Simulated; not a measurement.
# The perfect (7,0) GaN nanotube, part 2 of 4

What gap, if any, does the (7,0) GaN nanotube have, and how does it change under strain?

DFT PBE, plane waves, PAW; relaxation of a wire's period (the session's first sound run).

So far: The starting structure; Relaxation of atoms and period.

**2. Relaxation of atoms and period (continued)**

Step by step:

```csv
step,energy less that of the first step (eV),largest force component (eV/Å),pressure (GPa),volume (Å³)
1,0.0000,0.7739,1.48,1064.65
2,-0.7714,0.2278,0.58,1061.01
3,-0.8467,0.0173,-0.11,1058.33
4,-0.8478,0.0071,0.02,1058.03
5*,-0.8426,0.0071,0.01,1058.03
```

Relaxation steps marked * repeat the geometry before them on a plane-wave basis chosen anew for their cell, so energy and pressure can jump there.

The run keeps the 4 symmetry operations that it works with, so distortions that break them were not tested.

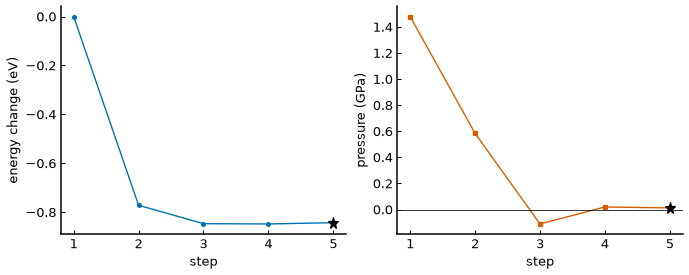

Energy and pressure along the relaxation. Stars mark steps on a basis chosen anew.

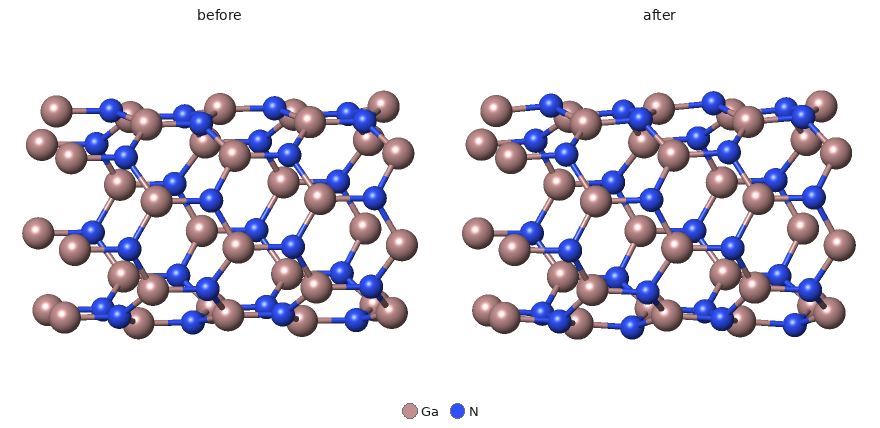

Before and after, at one scale.

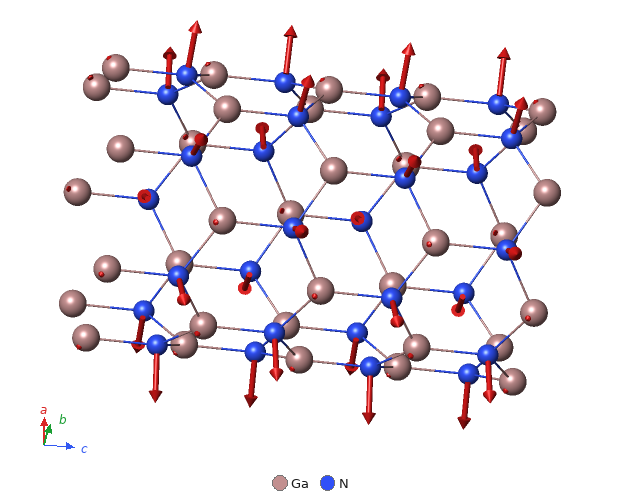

Displacements in the relaxation, exaggerated, measured against the changing cell; the longest in the cell stands for 0.17 Å. 1×1×2 cells are drawn. Some periodic images of atoms are drawn too.

```
cell as run  before  after  change
      c (Å)   5.550  5.516  -0.6 %
```

The atoms that moved most (Å, along periodic axes as changes of fractional coordinates times the final cell, across vacuum about the mean position):

| atom | dx | dy | dz | length |
| --- | --- | --- | --- | --- |
| N22 | -0.168 | 0.000 | 0.007 | 0.168 |
| N14 | 0.168 | 0.000 | 0.007 | 0.168 |
| N27 | 0.150 | 0.071 | 0.007 | 0.167 |
| N28 | 0.150 | -0.071 | 0.007 | 0.167 |
| N8 | -0.150 | 0.071 | 0.007 | 0.167 |
| N9 | -0.150 | -0.071 | 0.007 | 0.167 |
| N24 | -0.103 | -0.127 | 0.007 | 0.164 |
| N13 | 0.103 | -0.127 | 0.007 | 0.164 |

The relaxed structure:

```xyz
28
Lattice="13.9400 0.0000 0.0000 0.0000 13.7610 0.0000 0.0000 0.0000 5.5155" Properties=species:S:1:pos:R:3
Ga    3.7431    8.4327   -0.0070
Ga    3.7431    5.3280   -0.0070
Ga    6.1735   10.3661   -0.0071
Ga    6.1735    3.3946   -0.0071
Ga    9.2019    9.6766   -0.0071
Ga    9.2019    4.0841   -0.0071
Ga   10.5521    6.8804   -0.0069
N     3.6031    8.5004    1.8456
N     3.6031    5.2603    1.8456
N     6.1391   10.5173    1.8454
N     6.1391    3.2434    1.8454
N     9.2986    9.7982    1.8455
N     9.2986    3.9625    1.8455
N    10.7079    6.8804    1.8457
Ga    3.3876    6.8804    2.7508
Ga    4.7378    9.6766    2.7507
Ga    4.7378    4.0841    2.7507
Ga    7.7662   10.3661    2.7507
Ga    7.7662    3.3946    2.7507
Ga   10.1966    8.4327    2.7508
Ga   10.1966    5.3280    2.7508
N     3.2318    6.8804    4.6034
N     4.6411    9.7982    4.6033
N     4.6411    3.9625    4.6033
N     7.8006   10.5173    4.6032
N     7.8006    3.2434    4.6032
N    10.3366    8.5004    4.6033
N    10.3366    5.2603    4.6033
```

Numbers from this step:

- cell length along the wire: 5.516 Å

The cell's length comes to 5.516 Å with spin left out.

**3. The wire at its relaxed period**

This step: DFT PBE, plane waves, PAW; bands of a perfect wire.

At the relaxed period the bands are computed along the axis; those that cross an energy going forward count the channels that a perfect wire would open there.

Contents of input.yaml:

```yaml
crystal:
  lattice:
    - [13.94, 0.0, 0.0]
    - [0.0, 13.761, 0.0]
    - [0.0, 0.0, 5.5155243771]
  atoms:
    - { symbol: Ga, position: [0.26851839, 0.612798719, 0.998737176] }
    - { symbol: Ga, position: [0.26851839, 0.387179609, 0.998737176] }
    - { symbol: Ga, position: [0.442859773, 0.753297833, 0.998717252] }
    - { symbol: Ga, position: [0.442859773, 0.246680495, 0.998717252] }
    - { symbol: Ga, position: [0.660108798, 0.703189951, 0.998721005] }
    - { symbol: Ga, position: [0.660108798, 0.296788377, 0.998721005] }
    - { symbol: Ga, position: [0.756968017, 0.499989164, 0.998740074] }
    - { symbol: "N", position: [0.258470602, 0.61771664, 0.334616632] }
    - { symbol: "N", position: [0.258470602, 0.382261688, 0.334616632] }
    - { symbol: "N", position: [0.440395652, 0.764286388, 0.33458767] }
    - { symbol: "N", position: [0.440395652, 0.235691941, 0.33458767] }
    - { symbol: "N", position: [0.667047721, 0.712025404, 0.334601905] }
    - { symbol: "N", position: [0.667047721, 0.287952924, 0.334601905] }
    - { symbol: "N", position: [0.768143763, 0.499989164, 0.334629977] }
    - { symbol: Ga, position: [0.243011121, 0.499989164, 0.498740074] }
    - { symbol: Ga, position: [0.339870341, 0.703189951, 0.498721005] }
    - { symbol: Ga, position: [0.339870341, 0.296788377, 0.498721005] }
    - { symbol: Ga, position: [0.557119366, 0.753297833, 0.498717252] }
    - { symbol: Ga, position: [0.557119366, 0.246680495, 0.498717252] }
    - { symbol: Ga, position: [0.731460749, 0.612798719, 0.498737176] }
    - { symbol: Ga, position: [0.731460749, 0.387179609, 0.498737176] }
    - { symbol: "N", position: [0.231835375, 0.499989164, 0.834629977] }
    - { symbol: "N", position: [0.332931418, 0.712025404, 0.834601905] }
    - { symbol: "N", position: [0.332931418, 0.287952924, 0.834601905] }
    - { symbol: "N", position: [0.559583486, 0.764286388, 0.83458767] }
    - { symbol: "N", position: [0.559583486, 0.235691941, 0.83458767] }
    - { symbol: "N", position: [0.741508537, 0.61771664, 0.834616632] }
    - { symbol: "N", position: [0.741508537, 0.382261688, 0.834616632] }
kpoints:
  mp_grid: { grid: [1, 1, 15] }
  band_path: { path: ["Γ", Z], npoints: 90 }
scf:
  occupations: { method: fermi_dirac, width: 0.05 }
hamiltonian:
  xc: pbe
output:
  dos: { e_range: [-5, 4] }
  write_potential: true
  write_density: true
  volumetric_format: npy
```

Started as:

```bash
$ dft run input.yaml --threads 4 --pin off --max-ram 16384MiB --backend cpu --events-out ev --progress --plain --runs-dir out
```

Numbers of over 12 decimals in the logs are rounded to 6 here.

The program printed:

```text
[...]
Crystal: 28 atoms, lattice volume = 1058.034 Å³
Basis set: ecut = 420 eV, 20669 PW (Γ)
Bands: 154, of which v1, the nominal top of the filled ones, is band 126 counted from 1 (125 counted from 0)
Symmetry: 4 space group operations
[...]
k-points: 8 of 15 (time reversal used)
[...]
SCF iter   1: F=—  HF=-58338.624718 eV  |F-HF|=—  |Δ(HF+E_count)|=         —  Δρ=1.68e-3  dr2=2.88e-2  ethr=1.77e-3  ⟨swp⟩=5.9  Hψ=4946  notcnv=0  defer=62
[...]
SCF iter   9: F=-58338.659838 eV  HF=-58338.659838 eV  |F-HF|=1.22e-9  |Δ(HF+E_count)|=   4.45e-9  Δρ=9.46e-7  dr2=1.20e-8  ethr=3.97e-11  ⟨swp⟩=11.5  Hψ=4224  notcnv=0
SCF 1 converged in 9 iterations: F = -58338.659838 eV  dr2 = 1.20e-8
[...]
NSCF: frozen V_eff on 91 k-points
WARN: The output density's exchange-correlation potential varies sharply where the density is thin. Do not read a vacuum level from v_tot or v_xc, or from such a field of the output density. On a cell that repeats whose density bears no net charge and no dipole along the vacuum's axis use v_es (v_loc + v_h of the components); under efield.dipole_correction with no amplitude use v_es + v_field, which holds any externa [...]
SCF converged after 9 iterations
Free energy (F): -58338.659838 eV
[...]
Internal energy: -58338.659838 eV  (E = F + TS)
E sigma→0 (E₀):  -58338.659838 eV
Fermi energy:    -0.012167 eV
[...]
--- Band table (eV; the first three rows and the last of 8) ---
  k-point 0: bands = [... 122 lower, -1.0444, -1.0432, -1.0411, -1.0373, 0.8888, 1.9420, 1.9514, 2.5253, ... 24 higher]
  k-point 1: bands = [... 122 lower, -1.0636, -1.0614, -1.0489, -1.0419, 0.9789, 1.9839, 1.9934, 2.5371, ... 24 higher]
  k-point 2: bands = [... 122 lower, -1.1234, -1.1207, -1.0625, -1.0559, 1.2040, 2.1067, 2.1165, 2.5727, ... 24 higher]
  k-point 7: bands = [... 122 lower, -1.3294, -1.3266, -1.2687, -1.2655, 2.6823, 2.8798, 3.1739, 3.1875, ... 24 higher]
```

Run time: 14 min. Hardware: 4 threads of Arm Neoverse N1, shared host; peak memory 8.6 GiB; 54 min of CPU time.

Reading the cycles: dr2 is the Hartree energy of the density residual (eV), the measure of convergence; HF is the Harris–Foulkes estimate of the energy, which meets the free energy F at convergence.

Numbers from this step:

```
band gap : 1.926 eV
```

Electronic bands along the path, in eV, zero at the Fermi level; v1 is the highest filled band, c1 the lowest empty one:

| point | v4 | v3 | v2 | v1 | c1 | c2 | c3 | c4 |
| --- | --- | --- | --- | --- | --- | --- | --- | --- |
| Γ | -1.03 | -1.03 | -1.03 | -1.03 | 0.90 | 1.95 | 1.96 | 2.54 |
| Z | -1.29 | -1.29 | -1.28 | -1.28 | 2.81 | 2.81 | 3.18 | 3.18 |

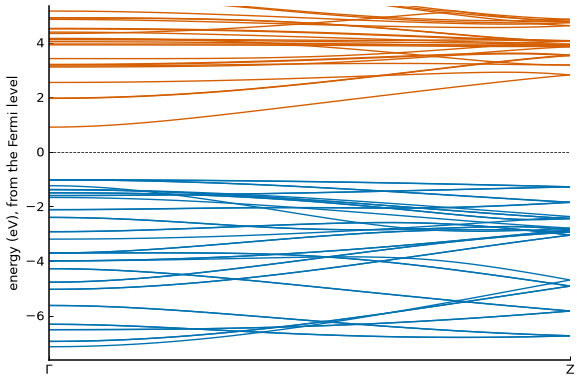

Electronic bands along the path; lines of filled and empty bands in two colours.

The gap is 1.93 eV, with spin left out.

On this path the gap is direct, 1.93 eV, with the valence top at Γ and the conduction bottom at Γ.

[end of part 2 of 4]

[Logs are printed without paths, hosts, clocks, repeated set-up lines and the standing remarks that a program may print on its own settings, such as how far it seeks lower states.]

[Hosts, paths, dates, database ids (printed as entryN), source tags and the programs' standing remarks are cut or masked in the printed files.]
